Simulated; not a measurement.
# Moving the knobs of a GW run on WO2 (2H monolayer)

Aim: change settings of a G0W0 run on WO2 (2H monolayer) and see what moves.

Method: G0W0 on PBEsol, plane waves, PAW; PAW set soft_1.

In doubt: GW ran without a cut-off Coulomb interaction for the vacuum (step 5), so the values of those runs are not to be relied on.

### 1. Set-up

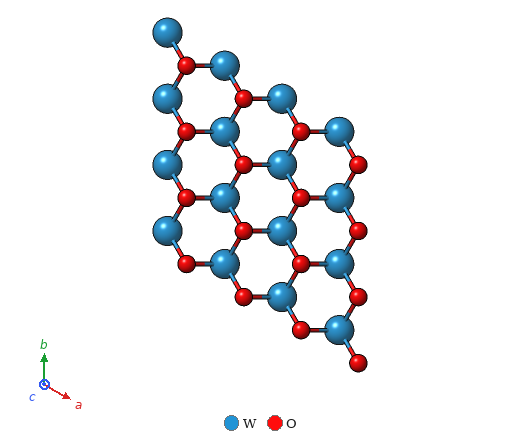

The cell as given, from above (tungsten blue, oxygen red). 4×4×1 cells are drawn.

The cell holds 3 atoms: 1 W and 2 O. Its edges and angles: a = 2.808 Å, b = 2.808 Å, c = 28.100 Å, α = 90.0°, β = 90.0°, γ = 120.0°. Vacuum lies along c.

The structure was relaxed with PBEsol. The runs that relaxed it are not among those shown. Spin-orbit coupling is left out unless a step names it. The Coulomb interaction is cut off across the vacuum.

### 2. The base run: 6×6×1 mesh, 172 empty bands, screening to 54 eV, PAW set soft_1 files

Now the one-shot GW correction: screening in the RPA, then the self-energy of the levels asked for. This step takes PAW set soft_1 files.

The input, input.yaml:

```yaml
crystal:
  lattice:
    - [2.8079840141, 0.0, 0.0]
    - [-1.4039920071, 2.4317854897, 0.0]
    - [0.0, 0.0, 28.1]
  atoms:
    - { symbol: W, position: [0.3333333333, 0.6666666667, 0.5] }
    - { symbol: O, position: [0.6666666667, 0.3333333333, 0.543690874] }
    - { symbol: O, position: [0.6666666667, 0.3333333333, 0.456309126] }
  periodic: [true, true, false]
kpoints:
  mp_grid: { grid: [6, 6, 1] }
hamiltonian:
  xc: pbesol
  pseudopotentials: { kind: paw, paw: { folder: soft_1 }, xc_functional: pbe }
scf:
  occupations: { method: fixed }
gw:
  n_empty_bands: 172
  ecut_chi: 54.0
  qp_bands: [v2, c2]
  qp_kpoints: band_edges
  screening: { model: contour_deformation }
```

On the command line:

```
> dft run input.yaml --threads 4 --pin off --max-ram 17510MiB --backend cpu --events-out ev --progress --plain --runs-dir out
```

Numbers of over 12 decimals in the logs are rounded to 6 here.

The program printed:

```text
Engine: dft, aarch64-unknown-linux-gnu
Pseudopotentials: kind: paw
Pseudopotential: W, paw, valence charge 14, recommended cutoff 420 eV (normal), soft_1/W.paw
Pseudopotential: O, paw, valence charge 6, recommended cutoff 420 eV (normal), soft_1/O.paw
Functional definition: PBEsol
  exchange = pbesol_x
  correlation = pbesol_c
Crystal: 3 atoms, lattice volume = 191.878 Å³
Basis set: ecut = 420 eV, 3777 PW (Γ)
Bands: 17, of which v1, the nominal top of the filled ones, is band 13 counted from 1 (12 counted from 0)
Symmetry: 12 space group operations
Space group: P-6m2 (ITA 187), of the structure as read, at distance tolerance 5.8e-5 Å
k-points: 7 of 36 (time reversal used)
Non-local potential: W, projectors of the file, l = 0: 3, l = 1: 2, l = 2: 2, l = 3: 1
Non-local potential: O, projectors of the file, l = 0: 2, l = 1: 2, l = 2: 1
PAW form: soft (Blöchl's): semilocal exchange-correlation on the pseudo side does not see the compensation charge
PAW frozen core: W, regenerated for the run's functional, and the local potential with it (the file was generated under x = pbe(κ = 0.804, μ = 0.219515), c = pbe(β = 0.066725))
PAW frozen core: O, regenerated for the run's functional, and the local potential with it (the file was generated under x = pbe(κ = 0.804, μ = 0.219515), c = pbe(β = 0.066725))
PAW one-centre angular grid: W, 590 points (default); XC on 64 Gauss nodes
PAW one-centre angular grid: O, 110 points (default); XC on 64 Gauss nodes
Initial density: superposition of atomic densities (neutral atoms: chi_scale 0, normalization atom)
Initial wavefunctions: pseudopotential atomic-orbital guess
Functional: x = pbesol(κ = 0.804, μ = 0.123457), c = pbesol(β = 0.046)
SCF iter   1: F=—  HF=-11382.342935 eV  |F-HF|=—  |Δ(HF+E_count)|=         —  Δρ=6.68e-2  dr2=9.21e0  ethr=3.10e-3  ⟨swp⟩=7.9  Hψ=827  notcnv=0  defer=10
preconditioner: auto → none  [insulator: Δε(μ)=1.940 eV  Ē_g=13.488 eV  n_scr=16 (ndim 8)  ℏωp=11.4 eV  f_vac=0.795  ε∞_Penn≈1.7]
SCF iter   2: F=—  HF=-11382.649154 eV  |F-HF|=—  |Δ(HF+E_count)|=   3.06e-1  Δρ=7.86e-2  dr2=1.34e1  ethr=3.10e-3  ⟨swp⟩=6.1  Hψ=537  notcnv=0  defer=11
SCF iter   3: F=—  HF=-11380.240429 eV  |F-HF|=—  |Δ(HF+E_count)|=    2.41e0  Δρ=1.41e-2  dr2=1.25e-1  ethr=3.10e-3  ⟨swp⟩=5.3  Hψ=441  notcnv=0  defer=11
SCF iter   4: F=—  HF=-11380.229702 eV  |F-HF|=—  |Δ(HF+E_count)|=   1.07e-2  Δρ=5.42e-3  dr2=3.91e-2  ethr=4.80e-4  ⟨swp⟩=3.7  Hψ=308  notcnv=0  defer=12
SCF iter   5: F=—  HF=-11380.223532 eV  |F-HF|=—  |Δ(HF+E_count)|=   6.17e-3  Δρ=1.13e-3  dr2=3.18e-3  ethr=1.50e-4  ⟨swp⟩=3.9  Hψ=259  notcnv=0  defer=13
SCF iter   6: F=—  HF=-11380.223013 eV  |F-HF|=—  |Δ(HF+E_count)|=   5.19e-4  Δρ=3.59e-4  dr2=1.71e-4  ethr=1.22e-5  ⟨swp⟩=3.7  Hψ=305  notcnv=0  defer=14
[...]
E_band       = -704.809111
  E_kinetic    = 757.421551
  E_local      = -54345.110431  (includes V_loc(G=0)·N_el)
  E_nonlocal   = 81.856640
  E_hartree    = 26731.115351
  E_xc         = -406.935611
  E_vxc        = -412.006913  (∫ρ·V_xc dr)
  E_paw        = -8763.931673  (= ΣΔE_a)
  E_vpaw       = -249.204256  (= ΣTr[D̂ρ^β])
  E_aug_tail   = 0.001698  (compensation charges beyond the density's cutoff)
  E_ewald      = 24565.067065
  E_core_change = 0.292434  (= ΣΔE_core)
  E_smearing   = -0.000000  (= −TS)
  E_closure    = 0.000000  (closes the sum)
  Σ components = -11380.222976   (vs F -11380.222976, Δ=0.00e0)
--- Band table (eV; the first three rows and the last of 7) ---
  k-point 0: bands = [... 9 lower, -10.9204, -10.9204, -9.9482, -6.3166, -4.3549, -4.3549, -3.3890, -3.3200]
  k-point 1: bands = [... 9 lower, -11.7189, -11.4168, -9.6118, -7.2300, -4.1885, -3.8694, -3.5510, -2.6282]
  k-point 2: bands = [... 9 lower, -12.2225, -10.8439, -9.7969, -8.2793, -3.3599, -3.1996, -2.9867, -1.4702]
  k-point 6: bands = [... 9 lower, -12.1730, -10.8410, -10.3161, -7.9494, -4.8825, -1.7226, -1.6001, -1.1161]
--- G₀W₀: contour deformation, 7 samples at zero and on the imaginary axis and 2 off it, 36 q-points, 172 empty bands' worth ---
  eigenvalues of the whole cell's RPA ε∞ on this k-mesh (on a slab, of 1 + 4πα/V) = 1.1171, 2.8414, 2.8414; static W/v taken at q = 0 is 0.558274
  gw.qp_kpoints: band_edges: 6 of 7 stored k-points solved, in 1 pass; an edge of the gap read off the rows below is read off those points alone
    valence top: of the k-points left out ik 5 came nearest to being solved in a further pass, in band 13 (counted from 1, as in the quasiparticle table): it holds the edge there only if its correction is more favourable than any solved in that band by at least 1.987 eV; those differ by 0.150 eV
    conduction bottom: of the k-points left out ik 5 came nearest to being solved in a further pass, in band 14 (counted from 1, as in the quasiparticle table): it holds the edge there only if its correction is more favourable than any solved in that band by at least 1.102 eV; those differ by 0.087 eV
    ik  band        ε_KS         Σx   Σc(E_QP)       V_xc       Z   E_QP_lin       E_QP  E_QP is
     0    12     -9.9482   -25.0729     5.0808   -19.5960  0.7066   -10.3501   -10.3442  root
     0    13     -6.3166   -21.9551     1.5510   -20.4292  0.7501    -6.2916    -6.2916  root
     0    14     -4.3549   -18.2066    -3.1369   -22.5692  0.7422    -3.0743    -3.1291  root
     0    15     -4.3549   -18.2066    -3.1369   -22.5692  0.7422    -3.0743    -3.1291  root
     1    12     -9.6118   -25.8758     5.0004   -20.5448  0.7128    -9.9460    -9.9424  root
     1    13     -7.2300   -22.7649     1.9511   -20.8097  0.7438    -7.2341    -7.2341  root
     1    14     -4.1885   -17.9312    -3.4144   -22.5755  0.7440    -2.9021    -2.9587  root
     1    15     -3.8694   -17.3236    -3.4522   -21.9422  0.7402    -2.6505    -2.7030  root
[...]
6    12    -10.3161   -26.6525     5.3345   -20.9560  0.6929   -10.6830   -10.6781  root
     6    13     -7.9494   -22.0520     1.6228   -20.4730  0.7511    -7.9056    -7.9055  root
     6    14     -4.8825   -17.3664    -3.3466   -21.8656  0.7556    -3.6848    -3.7299  root
     6    15     -1.7226   -17.1611    -5.6416   -24.0686  0.6995    -0.3711    -0.4565  root
[key lines of the parts left out:]
SCF converged after 9 iterations
Free energy (F): -11380.222976 eV
Fermi energy:    -6.316614 eV
```

It took 54 s on 4 threads of Arm Neoverse N1, shared host; peak memory 1.1 GiB; 3.1 min of CPU time.

The column dr2 measures how far the density is from self-consistency, as an energy; F and HF (Harris–Foulkes) agree once it is small.

This step gave:

```yaml
bands_summed: 185
plane_waves_in_the_screening_matrix: 183
q_points_in_the_mesh: 36
g0w0_gap_on_the_mesh: 2.562 eV
k_of_the_valence_top: 0, 0, 0
k_of_the_conduction_bottom: 0.3333, 0.3333, 0
starting_gap_on_the_mesh: 1.434 eV
z_at_the_valence_top: 0.7501
z_at_the_conduction_bottom: 0.7556
least_direct_g0w0_gap_on_the_computed_points: 3.162 eV
```

The gap on the mesh goes from 1.43 eV to 2.56 eV, a correction of +1.13 eV. Between the two edge states, bare exchange in place of the xc potential would open the gap by 6.03 eV, and correlation takes back 4.90 eV.

### 3. Variant: frequency model

Changes to input.yaml since step 2:

```diff
@@ -22,2 +22,2 @@
   qp_kpoints: band_edges
-  screening: { model: contour_deformation }
+  screening: { model: godby_needs }
```

The program printed:

```text
[...]
Crystal: 3 atoms, lattice volume = 191.878 Å³
Basis set: ecut = 420 eV, 3777 PW (Γ)
Bands: 17, of which v1, the nominal top of the filled ones, is band 13 counted from 1 (12 counted from 0)
[... 1 set-up line as in the run before ...]
[...]
k-points: 7 of 36 (time reversal used)
[...]
SCF iter   1: F=—  HF=-11382.342935 eV  |F-HF|=—  |Δ(HF+E_count)|=         —  Δρ=6.68e-2  dr2=9.21e0  ethr=3.10e-3  ⟨swp⟩=7.9  Hψ=827  notcnv=0  defer=10
[...]
SCF iter   9: F=-11380.222976 eV  HF=-11380.222976 eV  |F-HF|=1.97e-8  |Δ(HF+E_count)|=   8.20e-8  Δρ=4.27e-6  dr2=2.39e-8  ethr=3.85e-10  ⟨swp⟩=11.3  Hψ=634  notcnv=0
SCF 1 converged in 9 iterations: F = -11380.222976 eV  dr2 = 2.39e-8
[...]
NSCF: frozen V_eff on 7 k-points
G₀W₀ screening: q 1/7
[... further progress lines ...]
SCF converged after 9 iterations
Free energy (F): -11380.222976 eV
[...]
0    12     -9.9482   -25.0729     5.0136   -19.5960  0.7881   -10.4131   -10.4114  root
     0    13     -6.3166   -21.9551     1.5419   -20.4292  0.8089    -6.3006    -6.3006  root
     0    14     -4.3549   -18.2066    -2.9685   -22.5692  0.8041    -2.9511    -2.9608  root
     0    15     -4.3549   -18.2066    -2.9685   -22.5692  0.8041    -2.9511    -2.9608  root
     1    12     -9.6118   -25.8758     4.9726   -20.5448  0.7869    -9.9714    -9.9701  root
     1    13     -7.2300   -22.7649     1.9260   -20.8097  0.8053    -7.2592    -7.2592  root
     1    14     -4.1885   -17.9312    -3.2500   -22.5755  0.8068    -2.7842    -2.7943  root
     1    15     -3.8694   -17.3236    -3.2751   -21.9422  0.8077    -2.5162    -2.5259  root
[...]
6    12    -10.3161   -26.6525     5.2526   -20.9560  0.7807   -10.7612   -10.7600  root
     6    13     -7.9494   -22.0520     1.5739   -20.4730  0.8098    -7.9544    -7.9544  root
     6    14     -4.8825   -17.3664    -3.2277   -21.8656  0.8161    -3.6032    -3.6110  root
     6    15     -1.7226   -17.1611    -5.3129   -24.0686  0.8020    -0.1094    -0.1280  root
[key lines of the parts left out:]
Fermi energy:    -6.316614 eV
```

Wall time 47 s (4 threads); peak memory 1.1 GiB.

The G0W0 gap on the mesh is 2.690 eV.

Against the base:

| setting | base | variant |
| --- | --- | --- |
| frequency model | contour deformation | plasmon pole |

```csv
quantity,variant,base
starting gap on the mesh,1.434,1.434
G0W0 gap on the mesh,2.690,2.562
least direct G0W0 gap on the computed points,3.340,3.162
Z at the valence top,0.809,0.750
Z at the conduction bottom,0.816,0.756
```

### 4. Variant: taller cell

The cell differs from the one that the last finished run ended in (c 28.100 → 40.100 Å).

input.yaml, the sections that differ from step 3:

```yaml
crystal:
  lattice:
    - [2.8079840141, 0.0, 0.0]
    - [-1.4039920071, 2.4317854897, 0.0]
    - [0.0, 0.0, 40.1]
  atoms:
    - { symbol: W, position: [0.3333333333, 0.6666666667, 0.5] }
    - { symbol: O, position: [0.6666666667, 0.3333333333, 0.5306162982] }
    - { symbol: O, position: [0.6666666667, 0.3333333333, 0.4693837018] }
  periodic: [true, true, false]
gw:
  n_empty_bands: 246
  ecut_chi: 54.0
  qp_bands: [v2, c2]
  qp_kpoints: band_edges
  screening: { model: contour_deformation }
# kpoints, hamiltonian, scf: as in step 3
```

The program printed:

```text
[...]
Crystal: 3 atoms, lattice volume = 273.819 Å³
Basis set: ecut = 420 eV, 5391 PW (Γ)
Bands: 17, of which v1, the nominal top of the filled ones, is band 13 counted from 1 (12 counted from 0)
[... 1 set-up line as in the run before ...]
[...]
k-points: 7 of 36 (time reversal used)
[...]
SCF iter   1: F=—  HF=-11382.342494 eV  |F-HF|=—  |Δ(HF+E_count)|=         —  Δρ=5.59e-2  dr2=9.21e0  ethr=3.10e-3  ⟨swp⟩=7.4  Hψ=817  notcnv=0  defer=9
[...]
SCF iter   9: F=-11380.222965 eV  HF=-11380.222965 eV  |F-HF|=3.46e-11  |Δ(HF+E_count)|=   8.11e-8  Δρ=7.53e-7  dr2=8.78e-10  ethr=3.85e-10  ⟨swp⟩=2.9  Hψ=427  notcnv=0
SCF 1 converged in 9 iterations: F = -11380.222965 eV  dr2 = 8.78e-10
[...]
G₀W₀ screening: q 1/7
[... further progress lines ...]
SCF converged after 9 iterations
Free energy (F): -11380.222965 eV
[...]
Internal energy: -11380.222965 eV  (E = F + TS)
[...]
0    12     -9.9484   -25.0729     5.0790   -19.5959  0.7066   -10.3522   -10.3463  root
     0    13     -6.3168   -21.9552     1.5471   -20.4293  0.7501    -6.2956    -6.2956  root
     0    14     -4.3550   -18.2065    -3.1410   -22.5691  0.7422    -3.0791    -3.1334  root
     0    15     -4.3550   -18.2065    -3.1410   -22.5691  0.7422    -3.0791    -3.1334  root
     1    12     -9.6120   -25.8760     4.9983   -20.5450  0.7128    -9.9483    -9.9447  root
     1    13     -7.2302   -22.7648     1.9471   -20.8096  0.7438    -7.2382    -7.2382  root
     1    14     -4.1887   -17.9312    -3.4186   -22.5754  0.7440    -2.9070    -2.9630  root
     1    15     -3.8695   -17.3237    -3.4562   -21.9422  0.7402    -2.6551    -2.7072  root
[...]
6    12    -10.3163   -26.6527     5.3323   -20.9562  0.6929   -10.6854   -10.6805  root
     6    13     -7.9496   -22.0519     1.6199   -20.4730  0.7511    -7.9086    -7.9086  root
     6    14     -4.8826   -17.3664    -3.3502   -21.8655  0.7556    -3.6890    -3.7336  root
     6    15     -1.7227   -17.1611    -5.6431   -24.0687  0.6995    -0.3730    -0.4582  root
[key lines of the parts left out:]
Fermi energy:    -6.316821 eV
```

Elapsed: 2 min, on 4 threads; peak memory 1.9 GiB; 7.5 min of CPU time.

The G0W0 gap on the mesh is 2.562 eV.

Against the base:

| setting | base | variant |
| --- | --- | --- |
| empty bands | 172 | 246 |
| cell height (Å) | 28.1 | 40.1 |

```csv
quantity,variant,base
starting gap on the mesh,1.434,1.434
G0W0 gap on the mesh,2.562,2.562
least direct G0W0 gap on the computed points,3.162,3.162
Z at the valence top,0.750,0.750
Z at the conduction bottom,0.756,0.756
```

### 5. Variant: repeated sheets, Coulomb interaction not cut

The cell differs from the one that the last finished run ended in (c 40.100 → 14.400 Å).

input.yaml, the sections that differ from step 4:

```yaml
crystal:
  lattice:
    - [2.8079840141, 0.0, 0.0]
    - [-1.4039920071, 2.4317854897, 0.0]
    - [0.0, 0.0, 14.4]
  atoms:
    - { symbol: W, position: [0.3333333333, 0.6666666667, 0.5] }
    - { symbol: O, position: [0.6666666667, 0.3333333333, 0.5852578861] }
    - { symbol: O, position: [0.6666666667, 0.3333333333, 0.4147421139] }
  periodic: [true, true, true]
gw:
  n_empty_bands: 88
  ecut_chi: 54.0
  qp_bands: [v2, c2]
  qp_kpoints: band_edges
  screening: { model: contour_deformation }
# kpoints, hamiltonian, scf: as in step 4
```

The program printed:

```text
[...]
Crystal: 3 atoms, lattice volume = 98.329 Å³
Basis set: ecut = 420 eV, 1957 PW (Γ)
Bands: 17, of which v1, the nominal top of the filled ones, is band 13 counted from 1 (12 counted from 0)
[... 1 set-up line as in the run before ...]
[...]
k-points: 7 of 36 (time reversal used)
[...]
SCF iter   1: F=—  HF=-11382.344056 eV  |F-HF|=—  |Δ(HF+E_count)|=         —  Δρ=9.32e-2  dr2=9.19e0  ethr=3.10e-3  ⟨swp⟩=5.9  Hψ=647  notcnv=0  defer=12
[...]
SCF iter   9: F=-11380.222957 eV  HF=-11380.222957 eV  |F-HF|=1.06e-9  |Δ(HF+E_count)|=   1.36e-9  Δρ=1.68e-6  dr2=2.01e-9  ethr=3.85e-10  ⟨swp⟩=7.4  Hψ=443  notcnv=0
SCF 1 converged in 9 iterations: F = -11380.222957 eV  dr2 = 2.01e-9
[...]
G₀W₀ screening: q 1/7
[... further progress lines ...]
[...]
SCF converged after 9 iterations
Free energy (F): -11380.222957 eV
[...]
0    12     -3.2432   -25.0932     5.1852   -19.5970  0.7072    -3.5576    -3.5541  root
     0    13      0.3888   -21.9699     1.6706   -20.4288  0.7505     0.5180     0.5183  root
     0    14      2.3504   -18.1831    -3.1738   -22.5695  0.7427     3.6128     3.5630  root
     0    15      2.3504   -18.1831    -3.1738   -22.5695  0.7427     3.6128     3.5630  root
     1    12     -2.9066   -25.8987     5.1086   -20.5454  0.7130    -3.1535    -3.1512  root
     1    13     -0.5247   -22.7790     2.0721   -20.8097  0.7443    -0.4221    -0.4218  root
     1    14      2.5168   -17.9131    -3.4457   -22.5755  0.7446     3.7849     3.7335  root
     1    15      2.8360   -17.2942    -3.4936   -21.9415  0.7406     4.0380     3.9896  root
[...]
6    12     -3.6107   -26.6828     5.4459   -20.9559  0.6929    -3.8944    -3.8916  root
     6    13     -1.2441   -22.0638     1.7502   -20.4730  0.7517    -1.0851    -1.0846  root
     6    14      1.8229   -17.3662    -3.3618   -21.8656  0.7562     3.0009     2.9605  root
     6    15      4.9828   -17.1507    -5.6646   -24.0686  0.6999     6.3138     6.2363  root
[key lines of the parts left out:]
Fermi energy:    0.388766 eV
```

Wall time 12 s (4 threads); peak memory 0.49 GiB; 41 s of CPU time.

Against the base:

| setting | base | variant |
| --- | --- | --- |
| empty bands | 172 | 88 |
| cell height (Å) | 28.1 | 14.4 |
| Coulomb cut-off | across the vacuum | none |

```
                                    quantity  variant   base
                    starting gap on the mesh    1.434  1.434
                        G0W0 gap on the mesh    2.442  2.562
least direct G0W0 gap on the computed points    3.045  3.162
                        Z at the valence top    0.751  0.750
                  Z at the conduction bottom    0.756  0.756
```

### 6. Results

| Quantity | Value |
| --- | --- |
| base | 2.56 eV, 54 s |
| frequency model | 2.69 eV, 47 s |
| taller cell | 2.56 eV, 2 min |
| repeated sheets, Coulomb interaction not cut | 2.44 eV, 12 s |

**Reading.** Frequency model: the gap moves by +0.13 eV. Taller cell: the gap moves by +0.0003 eV and the time by a factor of 2.2. The variant differs from the base in empty bands and cell height together, so the change can't be laid to one of them. Repeated sheets, Coulomb interaction not cut: the gap moves by −0.12 eV and the time by a factor of 0.22; such settings are too crude to quote. The variant differs from the base in empty bands, cell height and Coulomb cut-off together, so the change can't be laid to one of them. All runs here use a coarse mesh and modest cutoffs; they test settings and are not final values. The mesh in the plane is coarse for a sheet; gap and any exciton binding can still move on denser ones. The many-body steps are scalar-relativistic: spin-orbit coupling is not in them.

[Paths, hosts, dates, memory and timing lines, banners, echoed tables and standing remarks are left out of the program output.]

[Logs are printed without paths, hosts, clocks, repeated set-up lines and the standing remarks that a program may print on its own settings, such as how far it seeks lower states.]

[Runs of the session that timed out or met a known fault of the program may be left out.]

[Cells called generated may have been cut or substituted from an entry of the Crystallography Open Database or the Materials Project.]

[Hosts, paths, dates, database ids (printed as entryN), source tags and the programs' standing remarks are cut or masked in the printed files.]
